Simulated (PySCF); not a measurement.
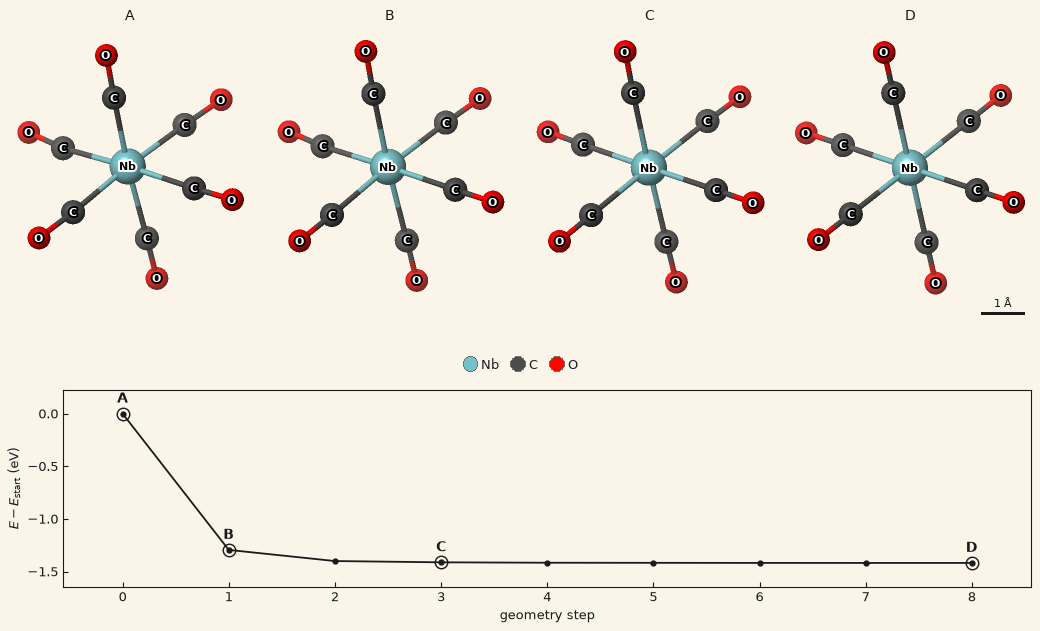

Frames of a relaxation of NbC6O6 (charge −1), marked on the history of the run. The picture is a ball-and-stick view, seen at a tilt.

The start comes from GFN2-xTB. Its atoms were then displaced at random by about 0.03 Å.

Computed with PBE0-D3(BJ)/def2-SVP geometry optimisation, gas phase in PySCF 2.14.0, density-fitted response routines. 

Q: What happens along the run?

A: The largest move after the best rigid fit is that of an O atom, 0.16 Å. Largest moves by element: O 0.16 Å, C 0.15 Å, Nb 0.10 Å. Among the contacts that change: C–Nb 1.937 → 2.119 Å, C–Nb 2.001 → 2.119 Å, C–Nb 2.033 → 2.120 Å, C–O 1.214 → 1.156 Å. Bond angles that change, for instance: Nb–C–O 172.8° → 179.9°, C–Nb–C 174.2° → 179.8°, C–Nb–C 85.1° → 90.0°. After 8 geometry steps the energy has fallen by 1.418 eV. Cost: 6.7 min on 1 thread of AMD EPYC, on a shared host. From step 0 to 1: O atoms move most (0.12 Å), energy −1.295 eV. From step 1 to 3: C atoms move most (0.05 Å), energy −0.118 eV. From step 3 to 8: an O atom moves most (0.07 Å), energy −0.006 eV.

Limits of the set-up: the basis has no diffuse functions, which an anion needs.
